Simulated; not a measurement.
## Molecular dynamics, with input and output: C₂H₇ClZn (part 1 of 3)

System: C₂H₇ClZn.
Method: UKS PBE-D4/def2-SVP.

It belongs to a series of runs on one base structure; here: dynamics from the highest image of the converged band. Figures and captions count atoms from 1; the log counts them from 0 in places.

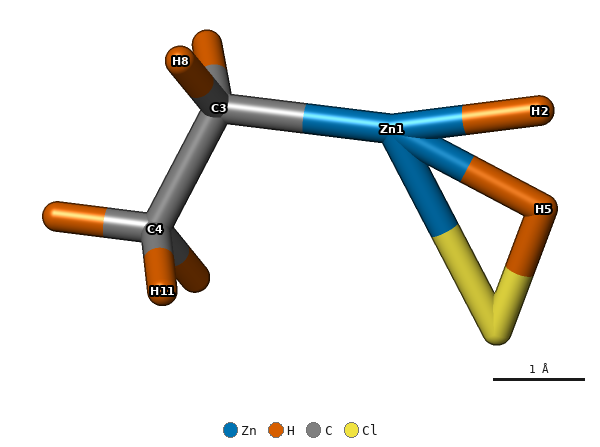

Fig. 1: The input geometry (stick view, seen at a tilt; atoms are numbered from 1 in the order of the input). Sticks mark near contacts. Bond lengths as drawn: Cl–H 1.53 Å, Cl–Zn 2.56 Å, C–C 1.53 Å, C–H 1.11 Å, C–Zn 1.95 Å and H–Zn 1.68 to 1.89 Å.

Input
```yaml
crystal:
  periodic: [false, false, false]
  atoms:
    - { symbol: Zn, position_ang: [0.881429, -0.963243, 0.326068] }
    - { symbol: H, position_ang: [1.676719, -2.160416, 1.200859] }
    - { symbol: C, position_ang: [0.358882, 0.393817, -0.975573] }
    - { symbol: C, position_ang: [-0.85572, 1.19656, -0.497485] }
    - { symbol: H, position_ang: [0.740321, -2.071432, 1.844567] }
    - { symbol: Cl, position_ang: [-0.627728, -1.563236, 2.306953] }
    - { symbol: H, position_ang: [0.14648, -0.127783, -1.933984] }
    - { symbol: H, position_ang: [1.232697, 1.051627, -1.169698] }
    - { symbol: H, position_ang: [-1.72565, 0.544816, -0.274719] }
    - { symbol: H, position_ang: [-1.186555, 1.936357, -1.259326] }
    - { symbol: H, position_ang: [-0.640873, 1.762832, 0.432235] }
magnetization:
  spin_polarized: true
basis:
  gaussian: { orbitals: def2-SVP }
hamiltonian:
  xc: pbe
  dispersion: d4
md:
  timestep: 0.5
  n_steps: 200
  ensemble: nve
  temperature: 100.0
  initial_velocities: maxwell_boltzmann
  seed: 8035
```

Run on 4 threads of Arm Neoverse N1, 16 GiB of memory available, shared host.

Command:
```bash
dft run input.yaml --threads 4 --pin off --max-ram 5120MiB --backend cpu --events-out ev --progress --plain --runs-dir out
```

Log
```
Engine: dft, aarch64-unknown-linux-gnu
Functional definition: PBE
  parameter kappa = 0.804
  parameter beta = 0.06672455060314922
  exchange = pbe_x(kappa = kappa, mu = beta*pi^2/3)
  correlation = pbe_c(beta = beta)
1275 factors; their error is unknown
mean field evaluation 1: about -63088.1237 eV, gradient 5.7e1 eV
mean field evaluation 2: about -63040.1090 eV, gradient 1.1e2 eV
mean field evaluation 4: about -63101.3257 eV, gradient 1.0e1 eV
mean field evaluation 8: about -63101.8207 eV, gradient 1.6e-1 eV
mean field evaluation 16: about -63101.7587 eV, gradient 2.2e-4 eV
mean field -63101.75873293 eV, -2318.9468615270 hartree, gradient 6.8e-6 eV, S^2 0.000000; 0 other end points of the search recorded, 0 dependent functions left out
the calculation of the forces begins
reference -63101.75877536 eV, -2318.9468630860 hartree; 33, 33 occupied and 79, 79 virtual orbitals, 1275 factors
md step     0: t =     0.00 fs  T =   100.0 K  F+E_penalty+E_count = -63101.96502319 eV  E_kin = 0.116334 eV  conserved = -63101.84868919 eV  (31 SCF iters)
these checks for a lower state are left out or cut short: starts, cluster_reference, orbital_swaps, neighbouring_geometries, increment
1275 factors; their error is unknown
mean field -63101.75456122 eV, -2318.9467082193 hartree, gradient 1.5e-5 eV, S^2 0.000000; 0 other end points of the search recorded, 0 dependent functions left out
the calculation of the forces begins
reference -63101.75460363 eV, -2318.9467097778 hartree; 33, 33 occupied and 79, 79 virtual orbitals, 1275 factors
md step     1: t =     0.50 fs  T =    96.5 K  F+E_penalty+E_count = -63101.96083284 eV  E_kin = 0.112240 eV  conserved = -63101.84859290 eV  (32 SCF iters)
[... from here on the SCF iterations and repeated set-up lines of each step are left out, up to the last step ...]
md step     2: t =     1.00 fs  T =    87.0 K  F+E_penalty+E_count = -63101.94957641 eV  E_kin = 0.101184 eV  conserved = -63101.84839272 eV  (32 SCF iters)
md step     3: t =     1.50 fs  T =    74.1 K  F+E_penalty+E_count = -63101.93431693 eV  E_kin = 0.086165 eV  conserved = -63101.84815167 eV  (32 SCF iters)
md step     4: t =     2.00 fs  T =    60.9 K  F+E_penalty+E_count = -63101.91880698 eV  E_kin = 0.070875 eV  conserved = -63101.84793248 eV  (25 SCF iters)
md step     5: t =     2.50 fs  T =    50.5 K  F+E_penalty+E_count = -63101.90649165 eV  E_kin = 0.058708 eV  conserved = -63101.84778402 eV  (25 SCF iters)
md step     6: t =     3.00 fs  T =    44.7 K  F+E_penalty+E_count = -63101.89971490 eV  E_kin = 0.051979 eV  conserved = -63101.84773556 eV  (25 SCF iters)
md step     7: t =     3.50 fs  T =    44.2 K  F+E_penalty+E_count = -63101.89924701 eV  E_kin = 0.051454 eV  conserved = -63101.84779287 eV  (24 SCF iters)
md step     8: t =     4.00 fs  T =    48.3 K  F+E_penalty+E_count = -63101.90418493 eV  E_kin = 0.056245 eV  conserved = -63101.84794000 eV  (25 SCF iters)
md step     9: t =     4.50 fs  T =    55.1 K  F+E_penalty+E_count = -63101.91221169 eV  E_kin = 0.064070 eV  conserved = -63101.84814156 eV  (25 SCF iters)
md step    10: t =     5.00 fs  T =    61.7 K  F+E_penalty+E_count = -63101.92016851 eV  E_kin = 0.071821 eV  conserved = -63101.84834785 eV  (32 SCF iters)
md step    11: t =     5.50 fs  T =    65.6 K  F+E_penalty+E_count = -63101.92485893 eV  E_kin = 0.076357 eV  conserved = -63101.84850157 eV  (32 SCF iters)
md step    12: t =     6.00 fs  T =    64.8 K  F+E_penalty+E_count = -63101.92396488 eV  E_kin = 0.075416 eV  conserved = -63101.84854864 eV  (31 SCF iters)
md step    13: t =     6.50 fs  T =    58.8 K  F+E_penalty+E_count = -63101.91688210 eV  E_kin = 0.068425 eV  conserved = -63101.84845677 eV  (32 SCF iters)
md step    14: t =     7.00 fs  T =    49.0 K  F+E_penalty+E_count = -63101.90518723 eV  E_kin = 0.056951 eV  conserved = -63101.84823670 eV  (32 SCF iters)
md step    15: t =     7.50 fs  T =    38.2 K  F+E_penalty+E_count = -63101.89242494 eV  E_kin = 0.044472 eV  conserved = -63101.84795325 eV  (32 SCF iters)
md step    16: t =     8.00 fs  T =    30.4 K  F+E_penalty+E_count = -63101.88306761 eV  E_kin = 0.035356 eV  conserved = -63101.84771209 eV  (25 SCF iters)
md step    17: t =     8.50 fs  T =    28.6 K  F+E_penalty+E_count = -63101.88087995 eV  E_kin = 0.033264 eV  conserved = -63101.84761573 eV  (25 SCF iters)
md step    18: t =     9.00 fs  T =    34.1 K  F+E_penalty+E_count = -63101.88735320 eV  E_kin = 0.039641 eV  conserved = -63101.84771171 eV  (25 SCF iters)
md step    19: t =     9.50 fs  T =    45.6 K  F+E_penalty+E_count = -63101.90099070 eV  E_kin = 0.053026 eV  conserved = -63101.84796429 eV  (25 SCF iters)
md step    20: t =    10.00 fs  T =    59.8 K  F+E_penalty+E_count = -63101.91785140 eV  E_kin = 0.069578 eV  conserved = -63101.84827323 eV  (33 SCF iters)
md step    21: t =    10.50 fs  T =    72.7 K  F+E_penalty+E_count = -63101.93307597 eV  E_kin = 0.084551 eV  conserved = -63101.84852528 eV  (32 SCF iters)
md step    22: t =    11.00 fs  T =    80.8 K  F+E_penalty+E_count = -63101.94263383 eV  E_kin = 0.093991 eV  conserved = -63101.84864302 eV  (32 SCF iters)
md step    23: t =    11.50 fs  T =    82.5 K  F+E_penalty+E_count = -63101.94454651 eV  E_kin = 0.095939 eV  conserved = -63101.84860728 eV  (32 SCF iters)
md step    24: t =    12.00 fs  T =    78.0 K  F+E_penalty+E_count = -63101.93923365 eV  E_kin = 0.090785 eV  conserved = -63101.84844861 eV  (32 SCF iters)
md step    25: t =    12.50 fs  T =    69.5 K  F+E_penalty+E_count = -63101.92907182 eV  E_kin = 0.080846 eV  conserved = -63101.84822627 eV  (32 SCF iters)
md step    26: t =    13.00 fs  T =    59.7 K  F+E_penalty+E_count = -63101.91748665 eV  E_kin = 0.069482 eV  conserved = -63101.84800512 eV  (33 SCF iters)
md step    27: t =    13.50 fs  T =    51.7 K  F+E_penalty+E_count = -63101.90793112 eV  E_kin = 0.060092 eV  conserved = -63101.84783949 eV  (25 SCF iters)
md step    28: t =    14.00 fs  T =    47.5 K  F+E_penalty+E_count = -63101.90301309 eV  E_kin = 0.055249 eV  conserved = -63101.84776426 eV  (25 SCF iters)
md step    29: t =    14.50 fs  T =    48.3 K  F+E_penalty+E_count = -63101.90392631 eV  E_kin = 0.056135 eV  conserved = -63101.84779156 eV  (25 SCF iters)
md step    30: t =    15.00 fs  T =    53.6 K  F+E_penalty+E_count = -63101.91024603 eV  E_kin = 0.062334 eV  conserved = -63101.84791181 eV  (25 SCF iters)
md step    31: t =    15.50 fs  T =    61.9 K  F+E_penalty+E_count = -63101.92008111 eV  E_kin = 0.071985 eV  conserved = -63101.84809628 eV  (33 SCF iters)
md step    32: t =    16.00 fs  T =    70.7 K  F+E_penalty+E_count = -63101.93053675 eV  E_kin = 0.082235 eV  conserved = -63101.84830197 eV  (32 SCF iters)
md step    33: t =    16.50 fs  T =    77.3 K  F+E_penalty+E_count = -63101.93841540 eV  E_kin = 0.089939 eV  conserved = -63101.84847595 eV  (32 SCF iters)
md step    34: t =    17.00 fs  T =    79.5 K  F+E_penalty+E_count = -63101.94106546 eV  E_kin = 0.092502 eV  conserved = -63101.84856395 eV  (33 SCF iters)
md step    35: t =    17.50 fs  T =    76.2 K  F+E_penalty+E_count = -63101.93722879 eV  E_kin = 0.088703 eV  conserved = -63101.84852580 eV  (32 SCF iters)
md step    36: t =    18.00 fs  T =    68.2 K  F+E_penalty+E_count = -63101.92764629 eV  E_kin = 0.079292 eV  conserved = -63101.84835438 eV  (33 SCF iters)
md step    37: t =    18.50 fs  T =    57.6 K  F+E_penalty+E_count = -63101.91512180 eV  E_kin = 0.067029 eV  conserved = -63101.84809273 eV  (33 SCF iters)
md step    38: t =    19.00 fs  T =    48.1 K  F+E_penalty+E_count = -63101.90381343 eV  E_kin = 0.055983 eV  conserved = -63101.84783055 eV  (33 SCF iters)
md step    39: t =    19.50 fs  T =    43.1 K  F+E_penalty+E_count = -63101.89782613 eV  E_kin = 0.050152 eV  conserved = -63101.84767367 eV  (25 SCF iters)
md step    40: t =    20.00 fs  T =    44.6 K  F+E_penalty+E_count = -63101.89959699 eV  E_kin = 0.051905 eV  conserved = -63101.84769213 eV  (25 SCF iters)
md step    41: t =    20.50 fs  T =    52.4 K  F+E_penalty+E_count = -63101.90883579 eV  E_kin = 0.060954 eV  conserved = -63101.84788201 eV  (25 SCF iters)
md step    42: t =    21.00 fs  T =    64.0 K  F+E_penalty+E_count = -63101.92258912 eV  E_kin = 0.074423 eV  conserved = -63101.84816618 eV  (26 SCF iters)
md step    43: t =    21.50 fs  T =    75.6 K  F+E_penalty+E_count = -63101.93641283 eV  E_kin = 0.087978 eV  conserved = -63101.84843500 eV  (32 SCF iters)
md step    44: t =    22.00 fs  T =    83.8 K  F+E_penalty+E_count = -63101.94605363 eV  E_kin = 0.097456 eV  conserved = -63101.84859732 eV  (33 SCF iters)
md step    45: t =    22.50 fs  T =    86.2 K  F+E_penalty+E_count = -63101.94886889 eV  E_kin = 0.100255 eV  conserved = -63101.84861342 eV  (32 SCF iters)
md step    46: t =    23.00 fs  T =    82.5 K  F+E_penalty+E_count = -63101.94448042 eV  E_kin = 0.095983 eV  conserved = -63101.84849705 eV  (33 SCF iters)
md step    47: t =    23.50 fs  T =    74.2 K  F+E_penalty+E_count = -63101.93460035 eV  E_kin = 0.086303 eV  conserved = -63101.84829784 eV  (33 SCF iters)
md step    48: t =    24.00 fs  T =    63.8 K  F+E_penalty+E_count = -63101.92228083 eV  E_kin = 0.074203 eV  conserved = -63101.84807829 eV  (34 SCF iters)
md step    49: t =    24.50 fs  T =    54.2 K  F+E_penalty+E_count = -63101.91093863 eV  E_kin = 0.063043 eV  conserved = -63101.84789516 eV  (25 SCF iters)
md step    50: t =    25.00 fs  T =    47.8 K  F+E_penalty+E_count = -63101.90345146 eV  E_kin = 0.055663 eV  conserved = -63101.84778807 eV  (25 SCF iters)
md step    51: t =    25.50 fs  T =    46.2 K  F+E_penalty+E_count = -63101.90151304 eV  E_kin = 0.053738 eV  conserved = -63101.84777544 eV  (24 SCF iters)
md step    52: t =    26.00 fs  T =    49.4 K  F+E_penalty+E_count = -63101.90532534 eV  E_kin = 0.057470 eV  conserved = -63101.84785525 eV  (26 SCF iters)
md step    53: t =    26.50 fs  T =    56.4 K  F+E_penalty+E_count = -63101.91362740 eV  E_kin = 0.065620 eV  conserved = -63101.84800765 eV  (26 SCF iters)
md step    54: t =    27.00 fs  T =    65.2 K  F+E_penalty+E_count = -63101.92401667 eV  E_kin = 0.075818 eV  conserved = -63101.84819843 eV  (26 SCF iters)
md step    55: t =    27.50 fs  T =    73.2 K  F+E_penalty+E_count = -63101.93350573 eV  E_kin = 0.085123 eV  conserved = -63101.84838285 eV  (33 SCF iters)
md step    56: t =    28.00 fs  T =    78.0 K  F+E_penalty+E_count = -63101.93925004 eV  E_kin = 0.090740 eV  conserved = -63101.84851011 eV  (33 SCF iters)
md step    57: t =    28.50 fs  T =    78.1 K  F+E_penalty+E_count = -63101.93935395 eV  E_kin = 0.090820 eV  conserved = -63101.84853410 eV  (33 SCF iters)
md step    58: t =    29.00 fs  T =    73.2 K  F+E_penalty+E_count = -63101.93357919 eV  E_kin = 0.085149 eV  conserved = -63101.84843034 eV  (33 SCF iters)
md step    59: t =    29.50 fs  T =    64.9 K  F+E_penalty+E_count = -63101.92368863 eV  E_kin = 0.075473 eV  conserved = -63101.84821535 eV  (33 SCF iters)
md step    60: t =    30.00 fs  T =    56.0 K  F+E_penalty+E_count = -63101.91314432 eV  E_kin = 0.065189 eV  conserved = -63101.84795489 eV  (32 SCF iters)
md step    61: t =    30.50 fs  T =    50.1 K  F+E_penalty+E_count = -63101.90605955 eV  E_kin = 0.058312 eV  conserved = -63101.84774711 eV  (25 SCF iters)
md step    62: t =    31.00 fs  T =    49.9 K  F+E_penalty+E_count = -63101.90568047 eV  E_kin = 0.058000 eV  conserved = -63101.84768077 eV  (26 SCF iters)
md step    63: t =    31.50 fs  T =    56.1 K  F+E_penalty+E_count = -63101.91303733 eV  E_kin = 0.065249 eV  conserved = -63101.84778834 eV  (26 SCF iters)
md step    64: t =    32.00 fs  T =    67.4 K  F+E_penalty+E_count = -63101.92645517 eV  E_kin = 0.078428 eV  conserved = -63101.84802726 eV  (26 SCF iters)
md step    65: t =    32.50 fs  T =    80.7 K  F+E_penalty+E_count = -63101.94220316 eV  E_kin = 0.093901 eV  conserved = -63101.84830178 eV  (32 SCF iters)
md step    66: t =    33.00 fs  T =    92.4 K  F+E_penalty+E_count = -63101.95595206 eV  E_kin = 0.107440 eV  conserved = -63101.84851218 eV  (33 SCF iters)
md step    67: t =    33.50 fs  T =    99.5 K  F+E_penalty+E_count = -63101.96431862 eV  E_kin = 0.115723 eV  conserved = -63101.84859602 eV  (32 SCF iters)
md step    68: t =    34.00 fs  T =   100.8 K  F+E_penalty+E_count = -63101.96585752 eV  E_kin = 0.117313 eV  conserved = -63101.84854456 eV  (33 SCF iters)
md step    69: t =    34.50 fs  T =    97.0 K  F+E_penalty+E_count = -63101.96124024 eV  E_kin = 0.112848 eV  conserved = -63101.84839200 eV  (33 SCF iters)
md step    70: t =    35.00 fs  T =    89.9 K  F+E_penalty+E_count = -63101.95275422 eV  E_kin = 0.104560 eV  conserved = -63101.84819427 eV  (33 SCF iters)
md step    71: t =    35.50 fs  T =    82.0 K  F+E_penalty+E_count = -63101.94344309 eV  E_kin = 0.095436 eV  conserved = -63101.84800713 eV  (25 SCF iters)
md step    72: t =    36.00 fs  T =    75.9 K  F+E_penalty+E_count = -63101.93621793 eV  E_kin = 0.088342 eV  conserved = -63101.84787552 eV  (25 SCF iters)
md step    73: t =    36.50 fs  T =    73.3 K  F+E_penalty+E_count = -63101.93315042 eV  E_kin = 0.085327 eV  conserved = -63101.84782344 eV  (25 SCF iters)
md step    74: t =    37.00 fs  T =    75.0 K  F+E_penalty+E_count = -63101.93506696 eV  E_kin = 0.087210 eV  conserved = -63101.84785651 eV  (25 SCF iters)
md step    75: t =    37.50 fs  T =    80.4 K  F+E_penalty+E_count = -63101.94144640 eV  E_kin = 0.093482 eV  conserved = -63101.84796409 eV  (26 SCF iters)
md step    76: t =    38.00 fs  T =    88.1 K  F+E_penalty+E_count = -63101.95058972 eV  E_kin = 0.102468 eV  conserved = -63101.84812211 eV  (26 SCF iters)
md step    77: t =    38.50 fs  T =    96.0 K  F+E_penalty+E_count = -63101.96001415 eV  E_kin = 0.111719 eV  conserved = -63101.84829524 eV  (33 SCF iters)
md step    78: t =    39.00 fs  T =   101.9 K  F+E_penalty+E_count = -63101.96702999 eV  E_kin = 0.118590 eV  conserved = -63101.84843969 eV  (33 SCF iters)
md step    79: t =    39.50 fs  T =   104.0 K  F+E_penalty+E_count = -63101.96944336 eV  E_kin = 0.120934 eV  conserved = -63101.84850986 eV  (33 SCF iters)
md step    80: t =    40.00 fs  T =   101.3 K  F+E_penalty+E_count = -63101.96626787 eV  E_kin = 0.117796 eV  conserved = -63101.84847159 eV  (33 SCF iters)
md step    81: t =    40.50 fs  T =    94.5 K  F+E_penalty+E_count = -63101.95823242 eV  E_kin = 0.109912 eV  conserved = -63101.84832048 eV  (33 SCF iters)
md step    82: t =    41.00 fs  T =    85.7 K  F+E_penalty+E_count = -63101.94781226 eV  E_kin = 0.099717 eV  conserved = -63101.84809480 eV  (33 SCF iters)
md step    83: t =    41.50 fs  T =    78.0 K  F+E_penalty+E_count = -63101.93859604 eV  E_kin = 0.090723 eV  conserved = -63101.84787274 eV  (26 SCF iters)
md step    84: t =    42.00 fs  T =    74.2 K  F+E_penalty+E_count = -63101.93406905 eV  E_kin = 0.086327 eV  conserved = -63101.84774251 eV  (26 SCF iters)
md step    85: t =    42.50 fs  T =    76.1 K  F+E_penalty+E_count = -63101.93626298 eV  E_kin = 0.088503 eV  conserved = -63101.84776011 eV  (25 SCF iters)
md step    86: t =    43.00 fs  T =    83.4 K  F+E_penalty+E_count = -63101.94490814 eV  E_kin = 0.096989 eV  conserved = -63101.84791883 eV  (25 SCF iters)
md step    87: t =    43.50 fs  T =    94.0 K  F+E_penalty+E_count = -63101.95753596 eV  E_kin = 0.109383 eV  conserved = -63101.84815277 eV  (32 SCF iters)
md step    88: t =    44.00 fs  T =   105.0 K  F+E_penalty+E_count = -63101.97048003 eV  E_kin = 0.122108 eV  conserved = -63101.84837169 eV  (34 SCF iters)
```

Time and hardware: the PBE-D4/def2-SVP dynamics run behind this (11 atoms in its input) took 11 min on 4 threads of Arm Neoverse N1. The machine was shared, so the time is rough. The program was a development build.
